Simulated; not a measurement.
**Run report: AlCl₂F₂, geometry relaxation**

AlCl₂F₂, multiplicity 2, computed with UKS r2SCAN/def2-SVP.

The input holds or restrains some coordinates. It belongs to a series of runs on one base structure; here: pulled along the bonds that form and break, towards end A. Figures and captions count atoms from 1; the log counts them from 0 in places.

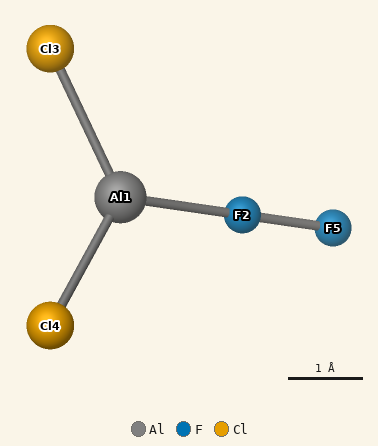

**Figure 1.** The starting structure (ball-and-stick view, seen at a tilt; atoms are numbered from 1 in the order of the input). Sticks mark near contacts.

Input
```yaml
crystal:
  periodic: [false, false, false]
  atoms:
    - { symbol: Al, position_ang: [0.0, 0.0, 0.0] }
    - { symbol: F, position_ang: [0.0, 0.0, 1.94] }
    - { symbol: Cl, position_ang: [1.9312, 0.0, -1.115] }
    - { symbol: Cl, position_ang: [-1.9312, 0.0, -1.115] }
    - { symbol: F, position_ang: [0.0, 0.0, 3.38] }
magnetization:
  spin_polarized: true
  initial_magnetization: 1
basis:
  gaussian: { orbitals: def2-SVP }
hamiltonian:
  xc: r2scan
relax:
  f_tol: 0.15
  max_steps: 25
  restrain:
    - { distance: [1, 4], at: 2.34, k: 30.0 }
    - { distance: [0, 1], at: 1.69, k: 30.0 }
```

Hardware: 4 threads of Arm Neoverse V2, 24 GiB of memory available, shared host.

Run as:
```bash
dft run input.yaml --threads 4 --pin off --max-ram 5120MiB --backend cpu --events-out ev --progress --plain --runs-dir out
```

What the program printed
```
The last accepted step is kept in [file] (removed where the run ends without a failure and the disk answers)
Engine: dft, aarch64-unknown-linux-gnu
Functional definition: r2SCAN
  parameter k0 = 0.174
  parameter k1 = 0.065
  parameter a1 = 4.9479
  exchange = r2scan_x(k0 = k0, k1 = k1, a1 = a1)
  correlation = r2scan_c
879 factors; their error is unknown
mean field evaluation 1: about -37053.8561 eV, gradient 2.4e1 eV
mean field evaluation 2: about -36990.3070 eV, gradient 1.2e2 eV
mean field evaluation 4: about -37056.2132 eV, gradient 8.1e0 eV
mean field evaluation 8: about -37056.4884 eV, gradient 2.2e-1 eV
mean field evaluation 16: about -37056.4274 eV, gradient 2.1e-4 eV
mean field -37056.42741322 eV, -1361.7985896871 hartree, gradient 5.9e-5 eV, S^2 0.756071; 0 other end points of the search recorded, 0 dependent functions left out
the calculation of the forces begins
reference -37056.42742382 eV, -1361.7985900767 hartree; 33, 32 occupied and 49, 50 virtual orbitals, 879 factors
relax step   1: F+E_penalty+E_count = -37056.42741322 eV  Δ(F+E_penalty+E_count) = +0.000e0 eV  max|allowed force component| = 1.259e1 eV/Å  E_restraint = 13.08750000 eV  max|allowed force component, restraints' pulls added| = 4.709e1 eV/Å  Δτ_max = 0.0000 Å  (35 SCF iters, accepted)
  distance F 1 - F 4 = 1.4400 Å
  distance Al 0 - F 1 = 1.9400 Å
these checks for a lower state are left out or cut short: starts, cluster_reference, orbital_swaps, neighbouring_geometries, increment
879 factors; their error is unknown
mean field -37059.18336792 eV, -1361.8998691542 hartree, gradient 8.6e-6 eV, S^2 0.751916; 0 other end points of the search recorded, 0 dependent functions left out
the calculation of the forces begins
reference -37059.18337850 eV, -1361.8998695432 hartree; 33, 32 occupied and 49, 50 virtual orbitals, 879 factors
relax step   2: F+E_penalty+E_count = -37059.18336792 eV  Δ(F+E_penalty+E_count) = -2.756e0 eV  max|allowed force component| = 4.618e0 eV/Å  E_restraint = 4.36654957 eV  max|allowed force component, restraints' pulls added| = 2.315e1 eV/Å  Δτ_max = 0.1900 Å  (44 SCF iters, accepted)
  distance F 1 - F 4 = 1.8072 Å
  distance Al 0 - F 1 = 1.7751 Å
these checks for a lower state are left out or cut short: starts, cluster_reference, orbital_swaps, neighbouring_geometries, increment
879 factors; their error is unknown
mean field evaluation 32: about -37059.8197 eV, gradient 6.9e-2 eV
mean field -37059.81971481 eV, -1361.9232544714 hartree, gradient 1.5e-5 eV, S^2 0.751602; 0 other end points of the search recorded, 0 dependent functions left out
the calculation of the forces begins
reference -37059.81972560 eV, -1361.9232548678 hartree; 33, 32 occupied and 49, 50 virtual orbitals, 879 factors
relax step   3: F+E_penalty+E_count = -37059.81971481 eV  Δ(F+E_penalty+E_count) = -6.363e-1 eV  max|allowed force component| = 1.694e0 eV/Å  E_restraint = 0.43672475 eV  max|allowed force component, restraints' pulls added| = 4.816e0 eV/Å  Δτ_max = 0.1948 Å  (58 SCF iters, accepted)
  distance F 1 - F 4 = 2.1835 Å
  distance Al 0 - F 1 = 1.6221 Å
these checks for a lower state are left out or cut short: starts, cluster_reference, orbital_swaps, neighbouring_geometries, increment
879 factors; their error is unknown
mean field -37059.82780384 eV, -1361.9235517374 hartree, gradient 2.2e-6 eV, S^2 0.751546; 0 other end points of the search recorded, 0 dependent functions left out
the calculation of the forces begins
reference -37059.82781479 eV, -1361.9235521402 hartree; 33, 32 occupied and 49, 50 virtual orbitals, 879 factors
relax step   4: F+E_penalty+E_count = -37059.82780384 eV  Δ(F+E_penalty+E_count) = -8.089e-3 eV  max|allowed force component| = 1.451e0 eV/Å  E_restraint = 0.00008161 eV  max|allowed force component, restraints' pulls added| = 1.382e0 eV/Å  Δτ_max = 0.1304 Å  (59 SCF iters, accepted)
  distance F 1 - F 4 = 2.3403 Å
  distance Al 0 - F 1 = 1.6877 Å
these checks for a lower state are left out or cut short: starts, cluster_reference, orbital_swaps, neighbouring_geometries, increment
879 factors; their error is unknown
mean field evaluation 64: about -37059.8561 eV, gradient 4.8e-6 eV
mean field -37059.85608007 eV, -1361.9245908699 hartree, gradient 4.8e-6 eV, S^2 0.751544; 0 other end points of the search recorded, 0 dependent functions left out
the calculation of the forces begins
reference -37059.85609098 eV, -1361.9245912707 hartree; 33, 32 occupied and 49, 50 virtual orbitals, 879 factors
relax step   5: F+E_penalty+E_count = -37059.85608007 eV  Δ(F+E_penalty+E_count) = -2.828e-2 eV  max|allowed force component| = 5.040e-1 eV/Å  E_restraint = 0.00417344 eV  max|allowed force component, restraints' pulls added| = 7.439e-2 eV/Å  Δτ_max = 0.0343 Å  (55 SCF iters, accepted)
  distance F 1 - F 4 = 2.3368 Å
  distance Al 0 - F 1 = 1.6736 Å
879 factors; their error is unknown
mean field evaluation 96: about -37059.6473 eV, gradient 1.5e-3 eV
mean field evaluation 128: about -37059.7776 eV, gradient 2.4e-1 eV
```

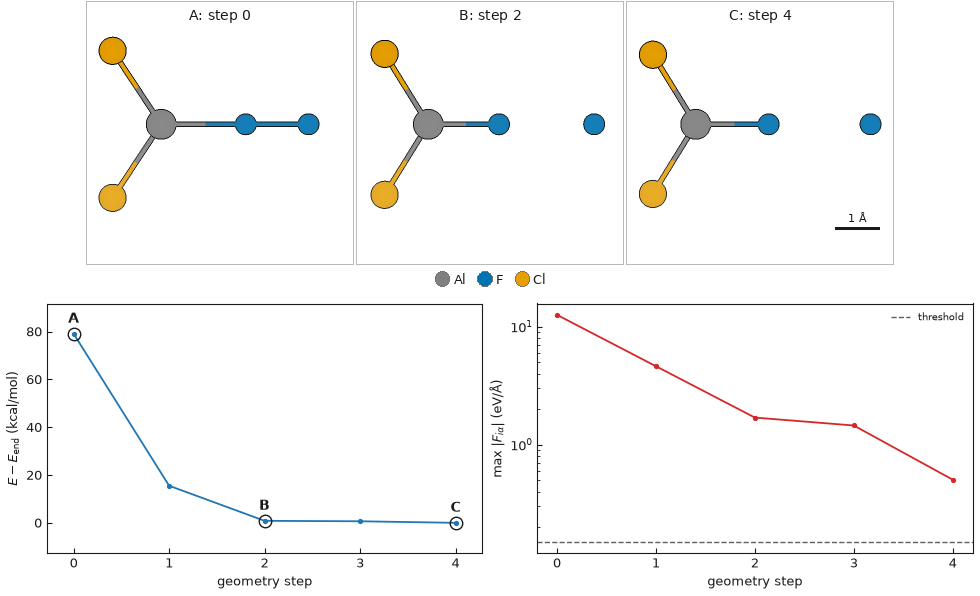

**Figure 2.** Frames of the restrained relaxation (ball-and-stick view, seen at a tilt) above the curves, on which the letters mark them (the first geometry is step 0 here and step 1 in the log).

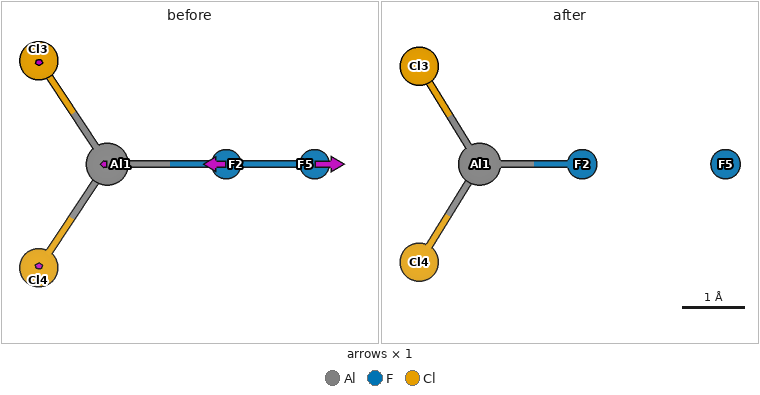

**Figure 3.** Before (left) and after (right) the restrained relaxation, at one scale (ball-and-stick view, seen at a tilt). The pink arrows give the displacements, at true length. The largest move after the best rigid fit is that of F5, 0.50 Å. By element the largest moves are F 0.50 Å, Al 0.13 Å, Cl 0.10 Å. Among the contacts that change: F2–F5 1.440 → 2.337 Å, Al1–F2 1.940 → 1.674 Å, Al1–Cl3 2.230 → 2.076 Å. Among the angles that change: Cl3–Al1–Cl4 120.0° → 123.5°. The energy falls by 79.1 kcal/mol in 4 geometry steps. Largest force component: 13 eV/Å at the start, 0.5 eV/Å at the end. (Atoms are counted from 1 in the order of the input.)

```
mean field -37059.85608007 eV, -1361.9245908699 hartree, gradient 4.8e-6 eV, S^2 0.751544; 6 other end points of the search recorded, 0 dependent functions left out
the calculation of the forces begins
reference -37059.85609098 eV, -1361.9245912707 hartree; 33, 32 occupied and 49, 50 virtual orbitals, 879 factors
Total energy: -37059.85609098 eV, -1361.9245912707 hartree
Atom 0 at     0.000000    -0.000000    -0.125735 Å, force     0.000000    -0.000000     0.503993 eV/Å
Atom 1 at     0.000000     0.000000     1.547888 Å, force    -0.000000     0.000000    -0.456069 eV/Å
Atom 2 at     1.828395    -0.000000    -1.108439 Å, force    -0.074387     0.000000     0.010833 eV/Å
Atom 3 at    -1.828395    -0.000000    -1.108439 Å, force     0.074387     0.000000     0.010833 eV/Å
Atom 4 at    -0.000000    -0.000000     3.884725 Å, force     0.000000    -0.000000    -0.069590 eV/Å
Dipole moment:     0.000000     0.000000    -0.213968 e Å
```

Trajectory as extended XYZ (Å, eV, eV/Å), 5 frames, from step=1 to step=5
```
5
Properties=species:S:1:pos:R:3:forces:R:3 step=1 energy=-37056.42741
Al    0.0000    0.0000    0.0000    0.0000   0.0000  -0.0172
F     0.0000    0.0000    1.9400    0.0000   0.0000 -12.5870
Cl    1.9312    0.0000   -1.1150   -1.7183   0.0000   1.0828
Cl   -1.9312    0.0000   -1.1150    1.7183   0.0000   1.0828
F     0.0000    0.0000    3.3800    0.0000   0.0000  10.4386
5
Properties=species:S:1:pos:R:3:forces:R:3 step=2 energy=-37059.18337
Al    0.0000    0.0000   -0.0251    0.0000   0.0000   0.6720
F     0.0000    0.0000    1.7500    0.0000   0.0000  -4.6179
Cl    1.9009    0.0000   -1.0960   -1.5008   0.0000   0.9138
Cl   -1.9009    0.0000   -1.0960    1.5008   0.0000   0.9138
F     0.0000    0.0000    3.5572    0.0000   0.0000   2.1183
5
Properties=species:S:1:pos:R:3:forces:R:3 step=3 energy=-37059.81971
Al    0.0000    0.0000   -0.0669    0.0000   0.0000  -1.6940
F     0.0000    0.0000    1.5552    0.0000   0.0000   1.0709
Cl    1.8518    0.0000   -1.0685   -0.5345   0.0000   0.2515
Cl   -1.8518    0.0000   -1.0685    0.5345   0.0000   0.2515
F     0.0000    0.0000    3.7387    0.0000   0.0000   0.1201
5
Properties=species:S:1:pos:R:3:forces:R:3 step=4 energy=-37059.82780
Al    0.0000    0.0000   -0.1589    0.0000   0.0000   1.4512
F     0.0000    0.0000    1.5288    0.0000   0.0000  -0.7616
Cl    1.8334    0.0000   -1.0745    0.3466   0.0000  -0.3025
Cl   -1.8334    0.0000   -1.0745   -0.3466   0.0000  -0.3025
F     0.0000    0.0000    3.8691    0.0000   0.0000  -0.0846
5
Properties=species:S:1:pos:R:3:forces:R:3 step=5 energy=-37059.85608
Al    0.0000    0.0000   -0.1257    0.0000   0.0000   0.5040
F     0.0000    0.0000    1.5479    0.0000   0.0000  -0.4561
Cl    1.8284    0.0000   -1.1084   -0.0744   0.0000   0.0108
Cl   -1.8284    0.0000   -1.1084    0.0744   0.0000   0.0108
F     0.0000    0.0000    3.8847    0.0000   0.0000  -0.0696
```

Results in brief

```json
{"quantity": "outcome", "value": "converged under the restraints of the input"}
{"quantity": "total energy", "value": "−37059.8561 eV"}
{"quantity": "mean-field energy", "value": "−37059.8561 eV"}
{"quantity": "⟨S²⟩", "value": "0.752"}
{"quantity": "largest force (length of the vector) at the end, held atoms and coordinates included", "value": "0.504 eV/Å"}
{"quantity": "wall time", "value": "38 s (CPU time 2.5 min)"}
{"quantity": "peak memory", "value": "0.24 GiB"}
```
